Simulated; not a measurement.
**Electron–phonon scattering in Cr2W in the C11b ordering**

Wanted: the electron–phonon coupling λ, α²F(ω) and the phonon-limited resistivity of Cr2W in the C11b ordering, on meshes from cheap to dear.

Program: an electronic-structure code. Level of theory: DFT PBEsol, scalar-relativistic, plane waves, PAW. Results are calculated unless marked as measured.

The structure was built from a prototype and need not be the compound's stable phase.

**1. The starting structure**

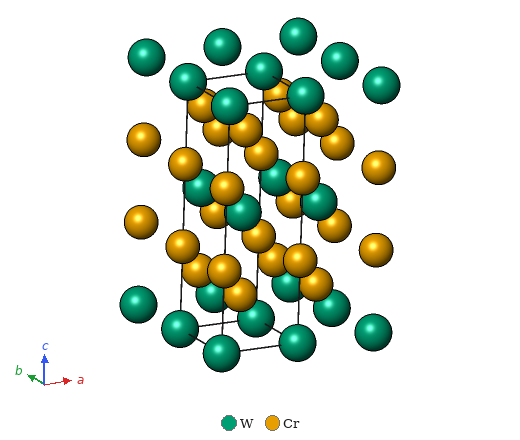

The starting structure, seen slightly off an axis (tungsten teal, chromium orange). 2×2×1 cells are drawn. This picture shows the conventional cell, with its axes. Some periodic images of atoms are drawn too.

Structure file:

```cif
data_structure
_symmetry_space_group_name_H-M 'I4/mmm'
_symmetry_Int_Tables_number 139
_cell_length_a 2.9792
_cell_length_b 2.9792
_cell_length_c 8.9377
_cell_angle_alpha 90.000
_cell_angle_beta 90.000
_cell_angle_gamma 90.000
_cell_volume 79.33
loop_
_atom_site_label
_atom_site_type_symbol
_atom_site_symmetry_multiplicity
_atom_site_Wyckoff_symbol
_atom_site_fract_x
_atom_site_fract_y
_atom_site_fract_z
_atom_site_occupancy
W1 W 2 a 0.00000 0.00000 0.00000 1
Cr1 Cr 4 e 0.00000 0.00000 0.33333 1
```

**2. Rough relaxation**

Large forces or a large pressure at the start call for a first relaxation with loose thresholds.

Input file input.yaml:

```yaml
crystal:
  lattice:
    - [2.97924, 0.0, 0.0]
    - [0.0, 2.97924, 0.0]
    - [1.48962, 1.48962, 4.46886]
  atoms:
    - { symbol: W, position: [0.0, 0.0, 0.0] }
    - { symbol: Cr, position: [0.66666667, 0.66666667, 0.66666667] }
    - { symbol: Cr, position: [0.33333333, 0.33333333, 0.33333333] }
kpoints:
  mp_grid: { grid: [8, 8, 8] }
hamiltonian:
  xc: pbesol
scf:
  occupations: { method: gaussian, width: 0.1 }
output:
  forces: true
  stress: true
  eigenvalues: true
relax:
  adjacent_minimum: "off"
  f_tol: 0.05
  max_steps: 80
  cell: { stress_tol: 0.5 }
```

The run is started by

```console
dft run input.yaml --threads 4 --pin off --max-ram 8192MiB --backend cpu --events-out ev --progress --plain --runs-dir out
```

Numbers of over 12 decimals in the logs are rounded to 6 here.

Log:

```text
The last accepted step is kept in <dir> (removed where the run ends without a failure and the disk answers)
Engine: dft, x86_64-unknown-linux-gnu
Pseudopotentials: kind: paw
Pseudopotential: W, paw, valence charge 14, recommended cutoff 420 eV (normal), W.paw
Pseudopotential: Cr, paw, valence charge 14, recommended cutoff 420 eV (normal), Cr.paw
Functional definition: PBEsol
  exchange = pbesol_x
  correlation = pbesol_c
Crystal: 3 atoms, lattice volume = 39.665 Å³
Basis set: ecut = 420 eV, 747 PW (Γ), exchange–correlation on 40×40×72 points (8 copies of the dense FFT grid, shifted against one another)
Bands: 26, of which v1, the nominal top of the filled ones, is band 21 counted from 1 (20 counted from 0)
Symmetry: 16 space group operations
Space group: I4/mmm (ITA 139), of the structure as read, at distance tolerance 3.4e-5 Å
k-points: 59 of 512
Non-local potential: W, projectors of the file, l = 0: 3, l = 1: 2, l = 2: 2, l = 3: 1
Non-local potential: Cr, projectors of the file, l = 0: 3, l = 1: 2, l = 2: 3, l = 3: 1
PAW form: soft (Blöchl's): semilocal exchange-correlation on the pseudo side does not see the compensation charge
PAW frozen core: W, regenerated for the run's functional, and the local potential with it (the file was generated under x = pbe(κ = 0.804, μ = 0.219515), c = pbe(β = 0.066725))
PAW frozen core: Cr, regenerated for the run's functional, and the local potential with it (the file was generated under x = pbe(κ = 0.804, μ = 0.219515), c = pbe(β = 0.066725))
PAW one-centre angular grid: W, 590 points (default); XC on 64 Gauss nodes
PAW one-centre angular grid: Cr, 590 points (default); XC on 64 Gauss nodes
Initial density: superposition of atomic densities (neutral atoms: chi_scale 0, normalization atom), corrected by the library's trained network
Initial wavefunctions: pseudopotential atomic-orbital guess
Functional: x = pbesol(κ = 0.804, μ = 0.123457), c = pbesol(β = 0.046)
SCF iter   1: F=—  HF=-16954.688267 eV  |F-HF|=—  |Δ(HF+E_count)|=         —  Δρ=1.62e-2  dr2=9.64e-2  ethr=1.77e-3  ⟨swp⟩=4.6  Hψ=5356  notcnv=0
preconditioner: auto → Kerker (q_TF=auto, 2.754 Å⁻¹)  [metal: Δε(μ)=0.012 eV  Ē_g=3.905 eV  σ=0.100 eV  W_gap=0.07  n_scr=10 (ndim 8)  ℏωp=25.0 eV  f_vac=0.000  D(μ)=2.46/eV (n_scr^D=32)]
SCF iter   2: F=—  HF=-16954.678071 eV  |F-HF|=—  |Δ(HF+E_count)|=   1.02e-2  Δρ=3.62e-3  dr2=3.58e-3  ethr=2.29e-4  ⟨swp⟩=2.0  Hψ=2271  notcnv=0  defer=26
SCF iter   3: F=—  HF=-16954.677775 eV  |F-HF|=—  |Δ(HF+E_count)|=   2.96e-4  Δρ=1.10e-3  dr2=2.02e-4  ethr=8.53e-6  ⟨swp⟩=2.0  Hψ=1791  notcnv=0  defer=26
SCF iter   4: F=—  HF=-16954.677748 eV  |F-HF|=—  |Δ(HF+E_count)|=   2.63e-5  Δρ=2.13e-4  dr2=1.96e-5  ethr=4.81e-7  ⟨swp⟩=2.0  Hψ=2008  notcnv=0  defer=26
SCF iter   5: F=—  HF=-16954.677721 eV  |F-HF|=—  |Δ(HF+E_count)|=   2.74e-5  Δρ=3.16e-5  dr2=3.32e-7  ethr=4.67e-8  ⟨swp⟩=2.0  Hψ=1768  notcnv=0  defer=26
SCF iter   6: F=-16954.677721 eV  HF=-16954.677721 eV  |F-HF|=3.33e-8  |Δ(HF+E_count)|=   6.17e-8  Δρ=1.30e-5  dr2=5.48e-8  ethr=2.38e-10  ⟨swp⟩=5.8  Hψ=5209  notcnv=0
SCF 1 converged in 6 iterations: F = -16954.677721 eV  dr2 = 5.48e-8
  greatest PAW one-centre occupation: 1.000 electrons in one spin orbital (limit 2), on the Cr atom at site 2 (counted from 0), in its partial waves of l = 0
relax step   1: F+E_penalty+E_count = -16954.67772087 eV  Δ(F+E_penalty+E_count) = +0.000e0 eV  max|allowed force component| = 8.006e-1 eV/Å  Δτ_max = 0.0000 Å  P = -8.456 GPa  Ω = 39.665 Å³  (6 SCF iters, dr2 threshold 1.00e-7 eV, accepted)
Crystal: 3 atoms, lattice volume = 37.782 Å³
Basis set: ecut = 420 eV, 715 PW (Γ), exchange–correlation on 40×40×72 points (8 copies of the dense FFT grid, shifted against one another)
Initial density: handed on by an earlier stage of this run
Initial wavefunctions: those handed on with the density
iter 1 solved again at ethr=4.40e-5 eV; its pass at ethr=3.10e-3 eV (dr2=1.85e-2 eV) is discarded
SCF iter   1: F=—  HF=-16954.742509 eV  |F-HF|=—  |Δ(HF+E_count)|=         —  Δρ=9.94e-3  dr2=1.88e-2  ethr=4.40e-5  ⟨swp⟩=1.0  Hψ=8138  notcnv=0
preconditioner: auto → Kerker (q_TF=auto, 2.777 Å⁻¹)  [metal: Δε(μ)=0.038 eV  Ē_g=4.078 eV  σ=0.100 eV  W_gap=0.21  n_scr=10 (ndim 8)  ℏωp=25.6 eV  f_vac=0.000  D(μ)=2.02/eV (n_scr^D=24)]
SCF iter   2: F=—  HF=-16954.739467 eV  |F-HF|=—  |Δ(HF+E_count)|=   3.04e-3  Δρ=5.24e-3  dr2=7.22e-3  ethr=4.40e-5  ⟨swp⟩=2.6  Hψ=2398  notcnv=0
SCF iter   3: F=—  HF=-16954.738769 eV  |F-HF|=—  |Δ(HF+E_count)|=   6.97e-4  Δρ=1.24e-3  dr2=6.49e-4  ethr=1.72e-5  ⟨swp⟩=2.5  Hψ=2379  notcnv=0
SCF iter   4: F=—  HF=-16954.738640 eV  |F-HF|=—  |Δ(HF+E_count)|=   1.30e-4  Δρ=3.29e-4  dr2=6.02e-5  ethr=1.54e-6  ⟨swp⟩=2.0  Hψ=2034  notcnv=0
SCF iter   5: F=—  HF=-16954.738593 eV  |F-HF|=—  |Δ(HF+E_count)|=   4.68e-5  Δρ=9.87e-5  dr2=3.81e-6  ethr=1.43e-7  ⟨swp⟩=2.0  Hψ=1973  notcnv=0
SCF iter   6: F=-16954.738592 eV  HF=-16954.738592 eV  |F-HF|=2.68e-7  |Δ(HF+E_count)|=   6.96e-7  Δρ=2.93e-5  dr2=2.85e-7  ethr=7.14e-10  ⟨swp⟩=3.3  Hψ=5838  notcnv=0
SCF 2 converged in 6 iterations: F = -16954.738592 eV  dr2 = 2.85e-7
relax step   2: F+E_penalty+E_count = -16954.73859192 eV  Δ(F+E_penalty+E_count) = -6.087e-2 eV  max|allowed force component| = 1.055e-1 eV/Å  Δτ_max = 0.0387 Å  P = +4.085 GPa  Ω = 37.782 Å³  energy of the carried Pulay correction = +8.965e-4 eV  (6 SCF iters, dr2 threshold 3.00e-7 eV, accepted)
Crystal: 3 atoms, lattice volume = 38.124 Å³
iter 1 solved again at ethr=5.63e-5 eV; its pass at ethr=3.10e-3 eV (dr2=2.37e-2 eV) is discarded
SCF iter   1: F=—  HF=-16954.756156 eV  |F-HF|=—  |Δ(HF+E_count)|=         —  Δρ=5.99e-3  dr2=2.35e-2  ethr=5.63e-5  ⟨swp⟩=1.0  Hψ=8395  notcnv=0
preconditioner: auto → Kerker (q_TF=auto, 2.773 Å⁻¹)  [metal: Δε(μ)=0.012 eV  Ē_g=4.005 eV  σ=0.100 eV  W_gap=0.07  n_scr=10 (ndim 8)  ℏωp=25.5 eV  f_vac=0.000  D(μ)=2.14/eV (n_scr^D=24)]
SCF iter   2: F=—  HF=-16954.754392 eV  |F-HF|=—  |Δ(HF+E_count)|=   1.76e-3  Δρ=2.47e-3  dr2=4.20e-3  ethr=5.59e-5  ⟨swp⟩=1.3  Hψ=1572  notcnv=0
SCF iter   3: F=—  HF=-16954.753882 eV  |F-HF|=—  |Δ(HF+E_count)|=   5.10e-4  Δρ=6.73e-4  dr2=3.55e-4  ethr=1.00e-5  ⟨swp⟩=1.8  Hψ=1680  notcnv=0
SCF iter   4: F=—  HF=-16954.753818 eV  |F-HF|=—  |Δ(HF+E_count)|=   6.40e-5  Δρ=2.37e-4  dr2=2.46e-5  ethr=8.44e-7  ⟨swp⟩=2.0  Hψ=1925  notcnv=0
SCF iter   5: F=—  HF=-16954.753794 eV  |F-HF|=—  |Δ(HF+E_count)|=   2.41e-5  Δρ=4.58e-5  dr2=9.07e-7  ethr=5.85e-8  ⟨swp⟩=2.0  Hψ=2062  notcnv=0
SCF iter   6: F=-16954.753794 eV  HF=-16954.753794 eV  |F-HF|=6.61e-8  |Δ(HF+E_count)|=   1.07e-7  Δρ=1.46e-5  dr2=7.71e-8  ethr=7.14e-10  ⟨swp⟩=5.4  Hψ=5926  notcnv=0
SCF 3 converged in 6 iterations: F = -16954.753794 eV  dr2 = 7.71e-8
relax step   3: F+E_penalty+E_count = -16954.75379367 eV  Δ(F+E_penalty+E_count) = -1.520e-2 eV  max|allowed force component| = 9.029e-2 eV/Å  Δτ_max = 0.0044 Å  P = +1.324 GPa  Ω = 38.124 Å³  energy of the carried Pulay correction = +7.304e-4 eV  (6 SCF iters, dr2 threshold 3.00e-7 eV, accepted)
[...]
relax step   4: F+E_penalty+E_count = -16954.75619366 eV  Δ(F+E_penalty+E_count) = -2.400e-3 eV  max|allowed force component| = 1.020e-1 eV/Å  Δτ_max = 0.0061 Å  P = -0.640 GPa  Ω = 38.355 Å³  energy of the carried Pulay correction = +6.190e-4 eV  (6 SCF iters, dr2 threshold 3.00e-7 eV, accepted)
[...]
relax step   5: F+E_penalty+E_count = -16954.75680182 eV  Δ(F+E_penalty+E_count) = -6.082e-4 eV  max|allowed force component| = 3.131e-3 eV/Å  Δτ_max = 0.0040 Å  P = +0.024 GPa  Ω = 38.279 Å³  energy of the carried Pulay correction = +6.557e-4 eV  (6 SCF iters, dr2 threshold 3.00e-7 eV, accepted)
Initial wavefunctions: pseudopotential atomic-orbital guess (no wavefunctions were taken with the density)
iter 1 solved again at ethr=1.94e-8 eV; its pass at ethr=3.10e-3 eV (dr2=8.16e-6 eV) is discarded
SCF iter   1: F=—  HF=-16954.756285 eV  |F-HF|=—  |Δ(HF+E_count)|=         —  Δρ=6.30e-5  dr2=2.05e-7  ethr=1.94e-8  ⟨swp⟩=3.3  Hψ=9644  notcnv=0
preconditioner: auto → Kerker (q_TF=auto, 2.771 Å⁻¹)  [metal: Δε(μ)=0.031 eV  Ē_g=3.999 eV  σ=0.100 eV  W_gap=0.17  n_scr=10 (ndim 8)  ℏωp=25.5 eV  f_vac=0.000  D(μ)=2.10/eV (n_scr^D=24)]
SCF iter   2: F=—  HF=-16954.756249 eV  |F-HF|=—  |Δ(HF+E_count)|=   3.60e-5  Δρ=3.39e-5  dr2=5.91e-8  ethr=4.88e-10  ⟨swp⟩=2.1  Hψ=2322  notcnv=0
iter 3 did not close the SCF: its close was put off for the readings that it lacked (scf_convergence_deferred on its scf_iter line)
SCF iter   3: F=-16954.756249 eV  HF=-16954.756249 eV  |F-HF|=2.31e-9  |Δ(HF+E_count)|=   2.08e-8  Δρ=2.53e-6  dr2=2.42e-9  ethr=1.41e-10  ⟨swp⟩=2.0  Hψ=2277  notcnv=0
iter 4 did not close the SCF: its close was put off for the readings that it lacked (scf_convergence_deferred on its scf_iter line)
SCF iter   4: F=-16954.756249 eV  HF=-16954.756249 eV  |F-HF|=1.60e-10  |Δ(HF+E_count)|=  2.11e-10  Δρ=7.01e-7  dr2=2.28e-10  ethr=5.77e-12  ⟨swp⟩=2.0  Hψ=1900  notcnv=0
iter 5 did not close the SCF: its close was put off for the readings that it lacked (scf_convergence_deferred on its scf_iter line)
SCF iter   5: F=-16954.756249 eV  HF=-16954.756249 eV  |F-HF|=5.46e-11  |Δ(HF+E_count)|=  1.82e-11  Δρ=3.30e-7  dr2=5.19e-11  ethr=1.00e-12  ⟨swp⟩=2.1  Hψ=1907  notcnv=0
SCF iter   6: F=-16954.756249 eV  HF=-16954.756249 eV  |F-HF|=7.28e-12  |Δ(HF+E_count)|=  1.09e-11  Δρ=3.15e-8  dr2=3.90e-13  ethr=1.00e-12  ⟨swp⟩=1.7  Hψ=3444  notcnv=0
SCF 6 converged in 6 iterations: F = -16954.756249 eV  dr2 = 3.90e-13
relax step   6: F+E_penalty+E_count = -16954.75624899 eV  Δ(F+E_penalty+E_count) = +5.528e-4 eV  max|allowed force component| = 2.910e-3 eV/Å  Δτ_max = 0.0000 Å  P = +0.009 GPa  Ω = 38.279 Å³  stress off target by 1.30e-2 GPa  SCF on the basis re-selected at this cell (its energy is not comparable with the rows above)  (6 SCF iters)
basis re-selected at this cell: Δ(F+E_penalty+E_count) = +5.528e-4 eV, ΔP = -0.014 GPa vs the last step (what re-selecting the basis moved, of the pressure what is left beyond the Pulay correction that the steps carried, after the strain that the cell walked since its last selection, with what the two solves' SCF thresholds leave and, on support functions, any second-order correction that the steps lacked; it is no m [...]
SCF converged after 6 iterations
Free energy (F): -16954.756249 eV
Harris-Foulkes:  -16954.756249 eV  (|F-HF|=7.28e-12)
Internal energy: -16954.745726 eV  (E = F + TS)
E sigma→0 (E₀):  -16954.750988 eV
Entropy (-TS):   -0.010523 eV (-3.508 meV/atom)
Fermi energy:    20.986370 eV
--- Per-component energies (eV) ---
  E_band       = -347.313709
  E_kinetic    = 1139.509824
  E_local      = -2977.324804  (includes V_loc(G=0)·N_el)
  E_nonlocal   = 163.121995
  E_hartree    = 1264.152169
  E_xc         = -544.508229
  E_vxc        = -596.525783  (∫ρ·V_xc dr)
  E_paw        = -10770.097142  (= ΣΔE_a)
  E_vpaw       = -604.399966  (= ΣTr[D̂ρ^β])
  E_aug_tail   = 0.000703  (compensation charges beyond the density's cutoff)
  E_ewald      = -5230.142034
  E_core_change = 0.541791  (= ΣΔE_core)
  E_smearing   = -0.010523  (= −TS)
  E_closure    = -0.000000  (closes the sum)
  Σ components = -16954.756249   (vs F -16954.756249, Δ=0.00e0)
--- Forces (eV/Å), atoms counted from 1 ---
  atom   1  W     -0.00000000    -0.00000000     0.00000000
  atom   2  Cr    -0.00000000     0.00000000     0.00291024
  atom   3  Cr     0.00000000     0.00000000    -0.00291024
  max |Σ_I F_I| component: 3.16e-30 eV/Å
--- Stress (GPa, compression-positive) ---
        0.007246       0.000000       0.000000
        0.000000       0.007246       0.000000
        0.000000       0.000000       0.012961
  P = ⅓ Tr σ = 0.0092 GPa (0.092 kbar)
--- Band table (eV; the first three rows and the last of 59) ---
  k-point 0: bands = [... 17 lower, 19.9174, 20.0065, 20.0065, 21.2669, 21.2669, 22.1857, 22.1857, 22.2255, ... 1 higher]
  k-point 1: bands = [... 17 lower, 19.9709, 19.9924, 19.9924, 20.9255, 20.9255, 22.1588, 22.1896, 22.2463, ... 1 higher]
  k-point 2: bands = [... 17 lower, 19.9601, 19.9601, 20.1232, 20.4873, 20.4873, 21.7977, 21.8264, 22.2872, ... 1 higher]
  k-point 58: bands = [... 17 lower, 18.7840, 18.7840, 20.7872, 20.7872, 21.9678, 22.1364, 22.1421, 22.1686, ... 1 higher]
--- Relaxed structure (5 steps of the walk, 5 accepted, 1 SCFs on fresh bases) ---
  F+E_penalty+E_count = -16954.75624899 eV   max|allowed force component| = 2.910e-3 eV/Å   (the final SCF, on the basis selected at the relaxed cell)
  cell:  # Å, volume = 38.2790 Å³
    - [2.950067, 0, 0.0]
    - [0, 2.950067, 0.0]
    - [1.475034, 1.475034, 4.398421]
  atoms:
    - { symbol: W, position: [-2.5878687569376573e-19, -2.587868756950125e-19, 5.175737513897823e-19] }
    - { symbol: Cr, position: [0.671719, 0.671719, 0.656563] }
    - { symbol: Cr, position: [0.328281, 0.328281, 0.343437] }
```

The job ended after 4.8 s (4 threads of Intel Xeon Platinum 8375C at 2.90GHz (Ice Lake), shared host; peak memory 0.46 GiB).

Step by step:

| step | energy less that of the first step (eV) | largest force component (eV/Å) | pressure (GPa) | volume (Å³) |
| --- | --- | --- | --- | --- |
| 1 | 0.0000 | 0.8006 | -8.46 | 39.67 |
| 2 | -0.0609 | 0.1055 | 4.09 | 37.78 |
| 3 | -0.0761 | 0.0903 | 1.32 | 38.12 |
| 4 | -0.0785 | 0.1020 | -0.64 | 38.36 |
| 5 | -0.0791 | 0.0031 | 0.02 | 38.28 |
| 6* | -0.0785 | 0.0029 | 0.01 | 38.28 |

Relaxation steps marked * repeat the geometry before them on a plane-wave basis chosen anew for their cell, so energy and pressure can jump there.

The run keeps the 16 symmetry operations that it works with, so distortions that break them were not tested.

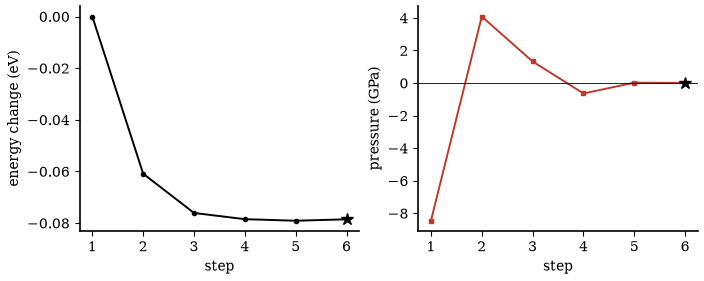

Energy and pressure along the relaxation. Stars mark steps on a basis chosen anew.

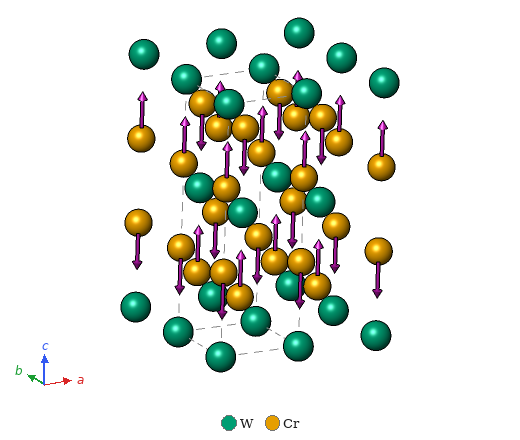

Displacements in the relaxation, exaggerated, measured against the changing cell; the longest in the cell stands for 0.04 Å. 2×2×1 conventional cells are drawn. Some periodic images of atoms are drawn too.

| conventional cell, symmetrised | before | after | change |
| --- | --- | --- | --- |
| a (Å) | 2.979 | 2.950 | -1.0 % |
| b (Å) | 2.979 | 2.950 | -1.0 % |
| c (Å) | 8.938 | 8.797 | -1.6 % |
| volume (Å³/atom) | 13.22 | 12.76 | -3.5 % |

The atoms that moved most (Å, as changes of fractional coordinates times the final cell):

| atom | dx | dy | dz | length |
| --- | --- | --- | --- | --- |
| Cr3 | 0.000 | 0.000 | 0.044 | 0.044 |
| Cr2 | 0.000 | 0.000 | -0.044 | 0.044 |

Final coordinates:

```cif
data_structure
_symmetry_space_group_name_H-M 'P 1'
_symmetry_Int_Tables_number 1
_cell_length_a 2.9501
_cell_length_b 2.9501
_cell_length_c 4.8680
_cell_angle_alpha 72.362
_cell_angle_beta 72.362
_cell_angle_gamma 90.000
_cell_volume 38.28
loop_
_atom_site_label
_atom_site_type_symbol
_atom_site_fract_x
_atom_site_fract_y
_atom_site_fract_z
_atom_site_occupancy
W1 W 0.00000 0.00000 0.00000 1
Cr2 Cr 0.67172 0.67172 0.65656 1
Cr3 Cr 0.32828 0.32828 0.34344 1
```

This step gave:

```yaml
pressure: 0.009151 GPa
volume_per_atom: 12.76 Å³
metallic_on_mesh: yes
gap_on_the_k_mesh: 0 eV
```

The largest force is now 0.0029 eV/Å and the largest stress component 0.013 GPa.

**3. Relaxing cell and atoms**

The structure is brought to rest under this functional.

input.yaml, the sections that differ from step 2:

```yaml
crystal:
  lattice:
    - [2.9500670104, 0.0, 0.0]
    - [0.0, 2.9500670104, 0.0]
    - [1.4750335052, 1.4750335052, 4.3984208226]
  atoms:
    - { symbol: W, position: [0.0, 0.0, 0.0] }
    - { symbol: Cr, position: [0.6717185386, 0.6717185386, 0.6565629229] }
    - { symbol: Cr, position: [0.3282814614, 0.3282814614, 0.3434370771] }
kpoints:
  mp_grid: { grid: [10, 10, 10] }
relax:
  adjacent_minimum: "off"
  f_tol: 0.005
  max_steps: 80
  cell: { stress_tol: 0.05 }
# hamiltonian, scf, output: as in step 2
```

Log:

```text
[the first part of the log is left out]
  E_paw        = -10770.141441  (= ΣΔE_a)
  E_vpaw       = -604.473137  (= ΣTr[D̂ρ^β])
  E_aug_tail   = 0.000721  (compensation charges beyond the density's cutoff)
  E_ewald      = -5230.810298
  E_core_change = 0.541791  (= ΣΔE_core)
  E_smearing   = -0.009021  (= −TS)
  E_closure    = 0.000000  (closes the sum)
  Σ components = -16954.755840   (vs F -16954.755840, Δ=0.00e0)
--- Forces (eV/Å), atoms counted from 1 ---
  atom   1  W     -0.00000000    -0.00000000     0.00000000
[...]
0.000000      -0.004436       0.000000
        0.000000       0.000000      -0.011094
  P = ⅓ Tr σ = -0.0067 GPa (-0.067 kbar)
--- Band table (eV; the first three rows and the last of 102) ---
[...]
--- Relaxed structure (3 steps of the walk, 2 accepted, 1 SCFs on fresh bases) ---
[...]
cell:  # Å, volume = 38.2655 Å³
    - [2.948022, 0, 0.0]
    - [0, 2.948022, 0.0]
    - [1.474011, 1.474011, 4.402976]
  atoms:
    - { symbol: W, position: [0, 0, 0.0] }
    - { symbol: Cr, position: [0.671661, 0.671661, 0.656677] }
    - { symbol: Cr, position: [0.328339, 0.328339, 0.343323] }
```

Wall time 4.9 s (4 threads); peak memory 0.5 GiB.

Step by step:

| step | energy less that of the first step (eV) | largest force component (eV/Å) | pressure (GPa) | volume (Å³) |
| --- | --- | --- | --- | --- |
| 1 | 0.0000 | 0.0227 | -0.12 | 38.28 |
| 2 | 0.0000 | 0.0166 | 0.10 | 38.25 |
| 3 | -0.0001 | 0.0031 | -0.01 | 38.27 |
| 4 | -0.0001 | 0.0031 | -0.01 | 38.27 |

The log counts 1 steps on a newly chosen plane-wave basis, not all of them marked here; energy and pressure can jump at such steps. Relaxation step 2 was tried and not accepted.

| conventional cell, symmetrised | before | after | change |
| --- | --- | --- | --- |
| a (Å) | 2.950 | 2.948 | -0.1 % |
| b (Å) | 2.950 | 2.948 | -0.1 % |
| c (Å) | 8.797 | 8.806 | +0.1 % |
| volume (Å³/atom) | 12.76 | 12.76 | -0.0 % |

The relaxed structure:

```xyz
3
Lattice="2.9480 0.0000 0.0000 0.0000 2.9480 0.0000 1.4740 1.4740 4.4030" Properties=species:S:1:pos:R:3 pbc="T T T"
W     0.0000    0.0000    0.0000
Cr    2.9480    2.9480    2.8913
Cr    1.4740    1.4740    1.5116
```

Numbers from this step:

```yaml
pressure: -0.006655 GPa
```

The largest force is now 0.0031 eV/Å and the largest stress component 0.011 GPa.

(Continued in part 2 of 4.)

[Logs are printed without paths, hosts, clocks, repeated set-up lines and the standing remarks that a program may print on its own settings, such as how far it seeks lower states.]

[Hosts, paths, dates, database ids (printed as entryN), source tags and the programs' standing remarks are cut or masked in the printed files.]
